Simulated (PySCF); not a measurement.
C5H12BNSi2

Input file:

```
{"job": {"kind": "nmr", "xc": "PBE0", "basis": "pcSseg-1"}, "charge": 0, "multiplicity": 1}
C     -1.716306    -0.114563    -2.451753
C     -1.041811     0.689073    -1.644454
Si    -1.480811     1.006468     0.167931
Si    -1.389388    -0.925142     1.439009
N     -0.373872     2.231550     0.763993
B      1.012105     2.114959     0.932387
C      1.665451     0.792274     0.593616
C      2.152885    -0.276864     0.318773
C      2.745234    -1.557162    -0.002389
H     -1.427319    -0.290809    -3.477349
H     -2.602252    -0.634236    -2.120910
H     -0.154126     1.178364    -2.029840
H     -2.777437     1.719814     0.210114
H     -1.032276    -2.100158     0.633919
H     -2.700296    -1.243091     2.025435
H     -0.448665    -0.879591     2.561582
H     -0.785780     3.119787     1.003826
H      1.644319     3.024950     1.327725
H      3.530512    -1.430365    -0.748125
H      1.987620    -2.234885    -0.397042
H      3.183290    -1.998834     0.893079
```

Command:

```sh
OMP_NUM_THREADS=1 python probes_run.py task.json out
```

Geometry: GFN2-xTB.

Level of theory: PBE0/pcSseg-1, SCF density, gas phase, non-relativistic (PySCF 2.14.0).

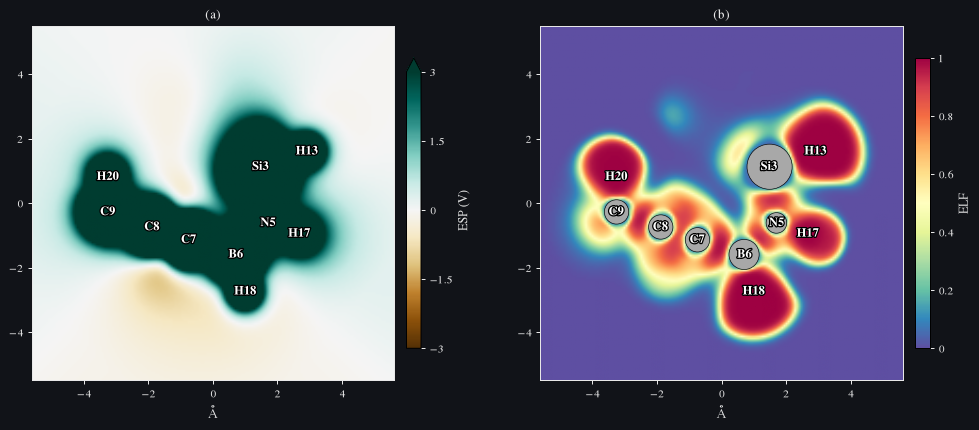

Figure 1. (a) molecular electrostatic potential; (b) electron localisation function on the plane of atoms C7, B6 and H18. Grey discs cover the atomic cores in the ELF map.

Interpret the plot.

The section cuts through Si, N, B, C and H sites.
C–C (1.21 Å): the ELF peaks at about 0.85 between the atoms; a short, multiple covalent bond.
B–N (1.40 Å): the ELF peaks at about 0.95 between the atoms, as expected for a polar covalent bond.
C–B (1.51 Å): the ELF peaks at about 0.95 between the atoms, as expected for a covalent bond.
Si–N (1.76 Å): the ELF peaks at about 0.90 between the atoms, as expected for a shared but strongly polarised pair.
N–H (1.01 Å): the ELF climbs to about 1 towards the hydrogen, as it does in any bond to H; a covalent bond by its length.
In this plane, outside the dense part of the molecule, the potential is most negative (−1.1 V) near C7.

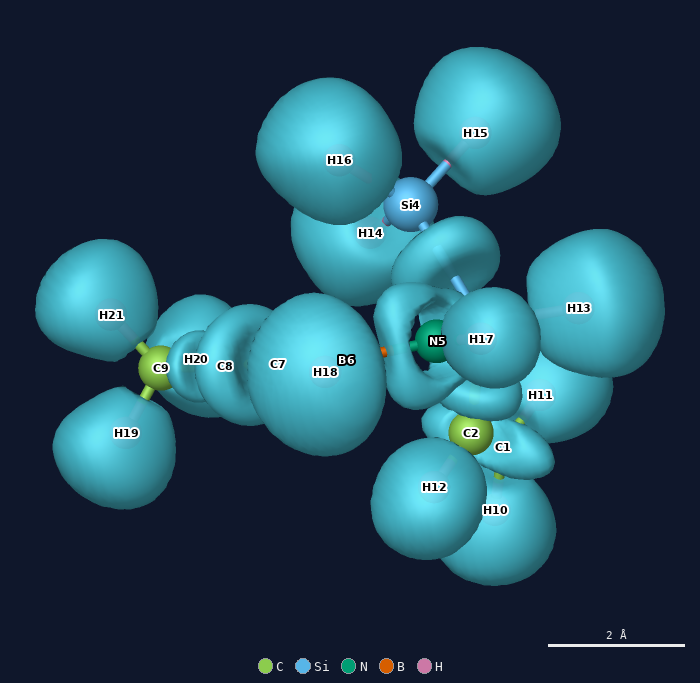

Figure 2. Isosurface of the electron localisation function at 0.8 (cyan), seen from one side. Only the valence region is drawn (cores and ρ < 0.01 e/Å³ removed).

Where are the electrons localised?

The ELF exceeds this value in one region between bonded B–C atoms (shared pairs), three regions between bonded C–C atoms (shared pairs), one region between bonded C–Si atoms (shared pairs), one region between bonded Si–Si atoms (shared pairs), twelve regions around hydrogen nuclei and one region on N in which the atom's valence shell and bonds are merged.

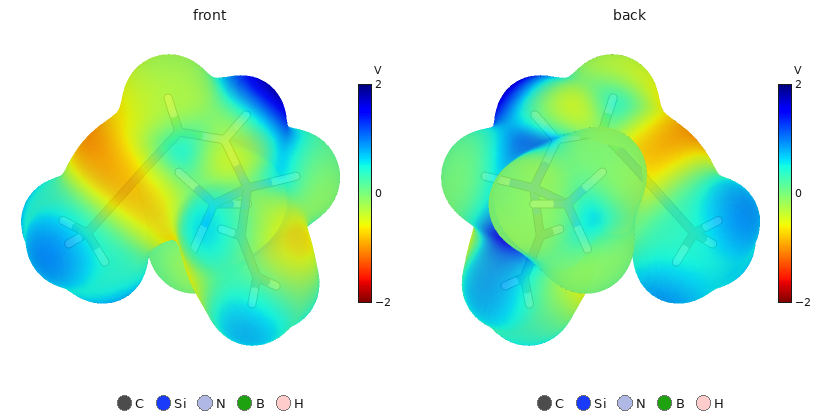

Figure 3. The electrostatic potential painted on the density surface at 0.002 e/bohr³, seen from the front and from behind; red is negative and blue positive.

Describe the electrostatic potential map.

The most negative region (about −1.0 V, or −23 kcal/mol for a unit charge) lies over C7 and C8, the most positive (about +1.7 V, or +39 kcal/mol for a unit charge) over H17.

How polar is the molecule by this calculation?

Its dipole moment is 1.16 D.

The PBE0/pcSseg-1 NMR shielding run behind this (21 atoms in its input) took 1.9 min of wall time on one thread of Arm Neoverse N1, with a peak memory of 1 GiB. The host was shared with other jobs.
